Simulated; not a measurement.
# Calculations on CH9NOSi

## 1. Relaxation

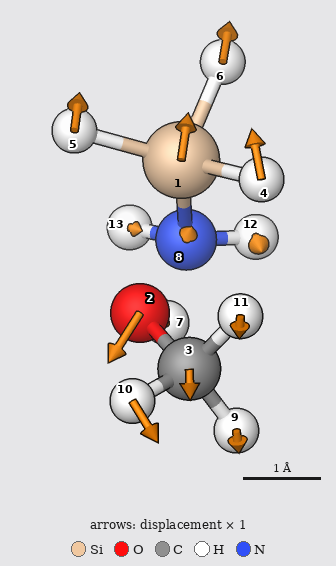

A relaxation of CH₉NOSi (started from a transition state, displaced along its imaginary mode). The starting structure is drawn; orange arrows show the displacements, at their true length. The two geometries are superimposed by the best rigid fit.

A ball-and-stick model, seen from a free direction.

Computed with RKS PBE0-D4/def2-TZVP. (force threshold 0.005 eV/Å; at most 200 steps)

> Describe the change and its energy.

The energy falls by 65.6 kJ/mol in 18 geometry steps. Largest force component: 1.1 eV/Å at the start, 0.0038 eV/Å at the end. O2 moves most after the best rigid fit: 0.83 Å. By element the largest moves are O 0.83 Å, H 0.72 Å, Si 0.71 Å, C 0.43 Å, N 0.32 Å. Near-neighbour distances that change, for instance: Si1–O2 2.141 → 3.633 Å, Si1–H7 2.163 → 2.876 Å, H7–N8 1.550 → 1.976 Å, O2–H7 1.034 → 0.972 Å. Bond angles that change, for instance: H6–Si1–N8 99.9° → 114.4°, H4–Si1–N8 116.9° → 107.3°, H4–Si1–H6 98.9° → 108.1°. Among other motions, groups turn about O2–C3 by about 45°.

## 2. Relaxation

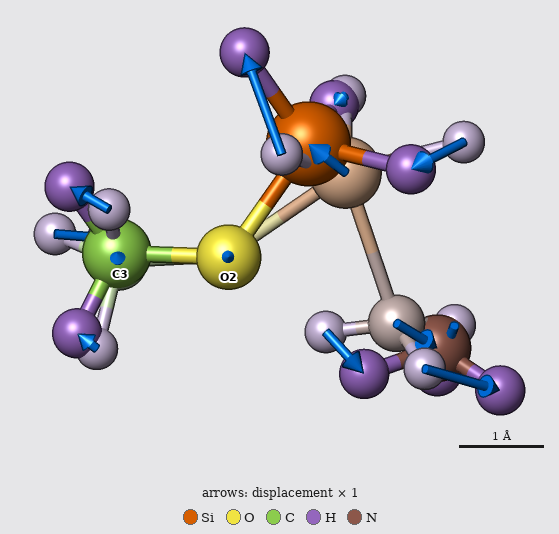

This is a relaxation of CH₉NOSi (started from a transition state, displaced along its imaginary mode). The starting structure is drawn faded, the final one solid; blue arrows show the displacements, at their true length. The two geometries are superimposed by the best rigid fit.

Style: ball-and-stick. Shown at a tilt.

Method: RKS PBE0-D4/def2-TZVP. Set-up: force threshold 0.005 eV/Å; at most 200 steps.

What did the optimiser do to the structure, and how much energy did it gain?

Answer. After 40 accepted moves (45 points after the start) the energy has fallen by 43.2 kcal/mol. The largest force component goes from 7.4 to 0.0015 eV/Å. The line search rejected the trial steps at points 16, 22, 30, 34, 40 of the run, counted from 0. An H atom moves most after the best rigid fit: 1.31 Å. Largest moves by element: H 1.31 Å, O 1.14 Å, N 0.75 Å, Si 0.68 Å, C 0.17 Å. Among the contacts that change: N–Si 1.958 → 3.183 Å, H–Si 2.052 → 2.976 Å, O–Si 1.904 → 1.654 Å, H–N 0.888 → 1.014 Å. Bonds break, among them: N–Si (1.96 → 3.18 Å). Among the angles between lasting bonds that change: O–Si–H 161.2° → 107.8°, O–Si–H 90.8° → 112.2°, H–Si–H 124.3° → 107.4°. Among other motions, groups turn about C–O by about 55°, O–Si by about 40°. The run took 97 s on 4 threads of Arm Neoverse V2 (shared host).

## 3. Reaction

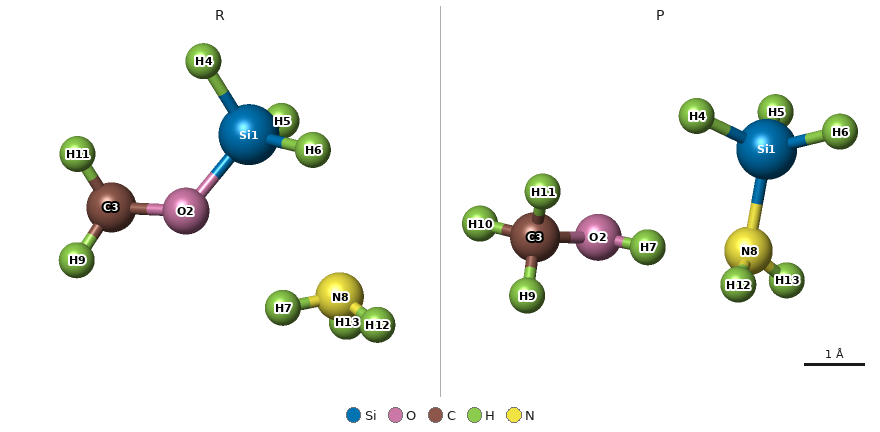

Reactant (R) and product (P) of one elementary step of CH₉NOSi. The picture is a ball-and-stick view, seen face on.

Stationary points at PBE0-D4/def2-TZVP, single-point energies with CCSD(T)/CBS, RPA@PBE, CCSD(T), B97M-V, B3LYP-D4, B2PLYP (def2-TZVPP where no basis is named). The energies are electronic, without zero-point or thermal terms, and both ends are the minima reached downhill from the saddle, with any fragments still in contact. CCSD(T)/CBS stands for a frozen-core estimate: MP2 correlation extrapolated from def2-TZVPP and def2-QZVPP, CCSD(T) minus MP2 from the smaller set.

R:
```xyz
13

Si   -1.1731    0.6715    0.4067
O    -0.3923   -0.7536    0.0981
C    -0.6683   -1.4961   -1.0657
H    -2.6394    0.4252    0.2523
H    -0.7975    1.7371   -0.5574
H    -0.8805    1.0549    1.8027
H     1.7303    0.0570    0.6305
N     1.9668    1.0301    0.7862
H    -0.1517   -2.4551   -0.9938
H    -0.3154   -0.9783   -1.9658
H    -1.7421   -1.6891   -1.1761
H     2.4125    1.0989    1.6923
H     2.6508    1.2976    0.0899
```

P:
```xyz
13

Si   -0.5282    1.6204    1.0632
O     0.3731   -0.6335   -1.6394
C    -0.2503   -1.8496   -1.3251
H    -1.6285    0.6256    1.0832
H    -0.6429    2.5212   -0.1078
H    -0.6218    2.4408    2.3047
H     0.6550   -0.2144   -0.8094
N     0.9641    0.7404    0.8926
H     0.4348   -2.5644   -0.8478
H    -0.6009   -2.2969   -2.2572
H    -1.1216   -1.7197   -0.6679
H     1.1705    0.0448    1.5959
H     1.7965    1.2854    0.7148
```

What is the transition state like, and how high is the barrier?

Answer. Counted by bonded pieces, R holds CH₆OSi + NH₃ and P holds CH₄O + SiH₅N. From R over the saddle to P, bonds form: Si1–N8 (3.18 → 1.88 → 1.74 Å), O2–H7 (2.33 → 1.26 → 0.97 Å). Bonds break: Si1–O2 (1.65 → 2.02 → 3.63 Å), H7–N8 (1.01 → 1.22 → 1.98 Å). The saddle has one imaginary mode, 1033i cm⁻¹. With CCSD(T)/CBS the barrier is 1.44 eV from R and 1.08 eV from P, and P lies 0.36 eV above R.

```tsv
level	barrier from R (eV)	barrier from P (eV)	P less R (eV)
CCSD(T)/CBS	1.44	1.08	0.36
RPA@PBE	1.46	1.10	0.36
CCSD(T)	1.44	1.09	0.35
B97M-V	1.44	1.05	0.40
B3LYP-D4	1.41	1.07	0.35
B2PLYP	1.45	1.10	0.35
```

Against CCSD(T)/CBS, CCSD(T) comes closest on the barrier from R (+0.00 eV) and B3LYP-D4 misses most (−0.03 eV).

Saddle geometry:

```xyz
13

Si   -0.5112    1.0337    0.5198
O     0.1374   -0.2898   -0.8623
C    -0.4928   -1.4998   -1.1502
H    -1.5189   -0.0075    0.8799
H    -0.7551    1.9944   -0.5833
H    -0.6881    1.9469    1.7200
H     1.1087   -0.1062   -0.0740
N     1.3069    0.6777    0.8353
H     0.1230   -2.3583   -0.8513
H    -0.6907   -1.5857   -2.2241
H    -1.4530   -1.5789   -0.6195
H     1.5045    0.3190    1.7607
H     1.9292    1.4545    0.6489
```

The saddle point in the same view, with dashed sticks for the bonds that form or break:

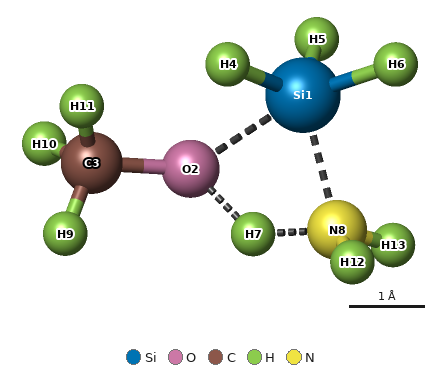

Limits of the set-up: the start holds two separate molecules, 2.3 Å apart at their closest, whose relative position is a soft coordinate.

## 4. Path

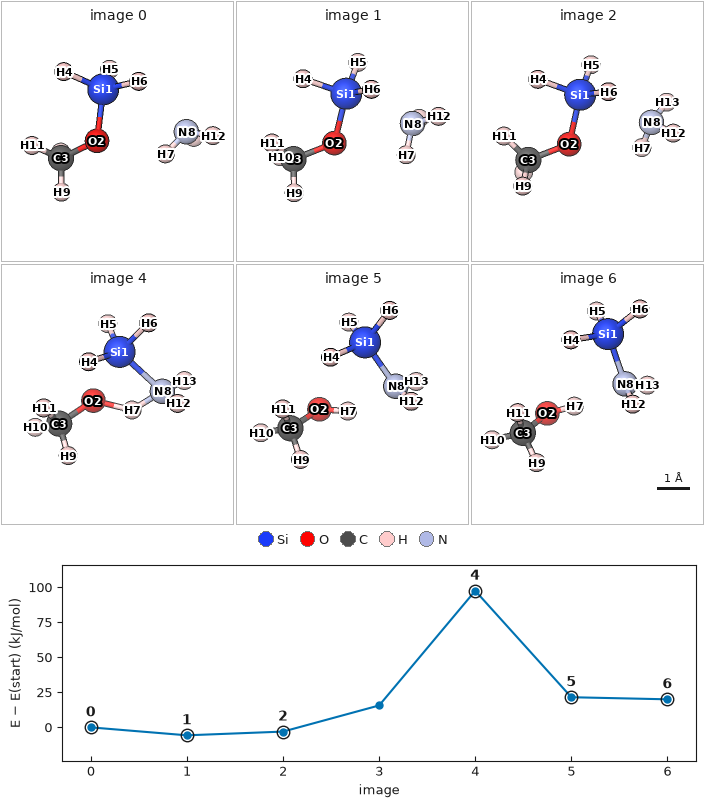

A nudged-elastic-band calculation for CH9NOSi, made up of CH$_{6}$OSi and NH3. Images are numbered from 0 (start) to 6 (end). The picture is a ball-and-stick view, seen at a tilt.

Theory: RKS PBE0-D4/def2-SVP. Settings: 5 movable images; climbing image.

Describe the mechanism and the energy profile.

Answer. The energy climbs by 97.6 kJ/mol to image 4 and then falls by 77.5 kJ/mol, so the end point sits at +20.0 kJ/mol. Image 1 lies below both ends, at −5.7 kJ/mol, so an end isn't at the bottom of its valley. Breaking: H7–N8 (1.01 → 1.21 at the top → 1.98 Å), Si1–O2 (1.65 → 2.02 at the top → 3.63 Å). Forming: O2–H7 (2.33 → 1.27 at the top → 0.97 Å), Si1–N8 (3.18 → 1.90 at the top → 1.74 Å). The band converged in 21 iterations. The largest component of the band force went from 4.7 to 0.047 eV/Å. The climbing image converged on the top of the path. The largest force component is 0.67 eV/Å at the start and 0.71 eV/Å at the end; unless such forces sit on atoms held in place, that end is no minimum, and the barrier measured from it can be far off.

Limits of the set-up: the start holds two separate molecules, 2.3 Å apart at their closest, whose relative position is a soft coordinate.

The run took 2.3 min on 4 threads of Arm Neoverse V2, with other jobs on the host.
